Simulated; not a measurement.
# AlH3 (triplet): inputs that go wrong at distance Al1–H3 = 3.383 Å

3 inputs are run for AlH3 (triplet) as typed; the log has to tell whether the result can be used and what must change.

The runs use an electronic-structure code, Gaussian basis; the settings change from run to run.

14 further runs of the same task are left out: 1 for a mislabelled method, 8 that didn't finish, 5 set aside as unsound or not needed.

## Step 1: What is computed

The geometry derives from a PBE0/def2-TZVP stationary point (not a proven minimum). One bond is set to the value named and the two fragments are kept rigid.

4 atoms, charge 0, spin multiplicity 3.

Atoms are counted from 1 here; the program's logs count them from 0.

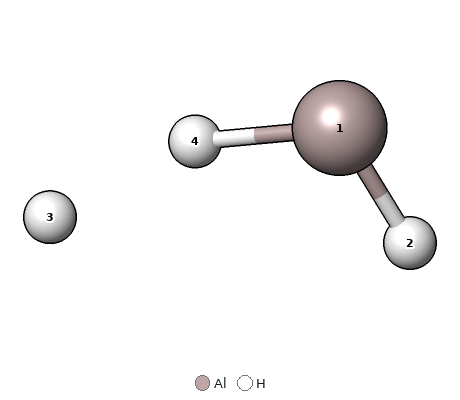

The geometry (aluminium light grey, hydrogen white); atoms are numbered from 1 in the order of the file.

## Step 2: Try 1

Input file in.yaml:

```yaml
crystal:
  periodic: [false, false, false]
  atoms:
    - {symbol: Al, position_ang: [-0.011809, 0.085198, -0.144834]}
    - {symbol: H, position_ang: [-0.011809, -1.361624, -0.803183]}
    - {symbol: H, position_ang: [0.760381, -0.620054, 3.072467]}
    - {symbol: H, position_ang: [-0.432459, -0.298988, 1.607790]}
basis:
  gaussian: {orbitals: "6-31++G**"}
magnetization: {spin_polarized: false, initial_magnetization: 2}
correlation: {method: sc_nevpt2, electrons: outside_noble_gas, active_space: {window: {electrons: 4, orbitals: 4}, places: [1, 2]}}
```

Launch:

```
dft run in.yaml --threads 1 --pin off --events-out ev --progress --plain --max-ram 2393MiB
```

What it wrote:

```text
Error: invalid value for `correlation.active_space`: name one of window, places and ras
```

Run time: 0.03 s. Hardware: 1 thread of Arm Neoverse V2, shared host.

Diagnosis: The run was refused. The active space is defined twice. To mend it, keep one definition.

## Step 3: Try 2

Input file in.yaml:

```yaml
crystal:
  periodic: [false, false, false]
  atoms:
    - {symbol: Al, position_ang: [-0.011809, 0.085198, -0.144834]}
    - {symbol: H, position_ang: [-0.011809, -1.361624, -0.803183]}
    - {symbol: H, position_ang: [0.760381, -0.620054, 3.072467]}
    - {symbol: H, position_ang: [-0.432459, -0.298988, 1.607790]}
basis:
  gaussian: {orbitals: cc-pVDZ}
magnetization: {spin_polarized: false, initial_magnetization: 2}
correlation: {active_space: {window: {electrons: 4, orbitals: 4}, states: [{multiplicity: 3, weights: [1, 1]}], root: 5}}
```

Same command.

What it wrote:

```text
Error: the active space averages no state 5, counted from zero
```

Run time: 0.03 s. Hardware: 1 thread of Arm Neoverse V2, shared host.

**Diagnosis.** The run was refused. The root asked for lies beyond the states averaged. Cure: average more states or name a lower root.

## Step 4: Try 3

Input file in.yaml:

```yaml
crystal:
  periodic: [false, false, false]
  atoms:
    - {symbol: Al, position_ang: [-0.011809, 0.085198, -0.144834]}
    - {symbol: H, position_ang: [-0.011809, -1.361624, -0.803183]}
    - {symbol: H, position_ang: [0.760381, -0.620054, 3.072467]}
    - {symbol: H, position_ang: [-0.432459, -0.298988, 1.607790]}
basis:
  gaussian: {orbitals: cc-pVDZ}
magnetization: {spin_polarized: false, initial_magnetization: 2}
correlation: {method: sc_nevpt2, electrons: outside_noble_gas, active_space: {window: {electrons: 4, orbitals: 4}, states: [{multiplicity: 3, weights: [1, 1]}], root: 5}}
accuracy: high
```

Launched as before.

What it wrote:

```text
Error: the active space averages no state 5, counted from zero
```

It took 0.03 s on 1 thread of Arm Neoverse V2, shared host.

**Diagnosis.** The run was refused. The root asked for lies beyond the states averaged. Fix: average more states or name a lower root.

## Step 5: Summary

```csv
try,level,ended,cause,time
1,"NEVPT2(4,4)/6-31++G**",refused,the active space is defined twice,0.03 s
2,"CASSCF(4,4)/cc-pVDZ",refused,the root asked for lies beyond the states averaged,0.03 s
3,"NEVPT2(4,4)/cc-pVDZ",refused,the root asked for lies beyond the states averaged,0.03 s
```

3 refused.
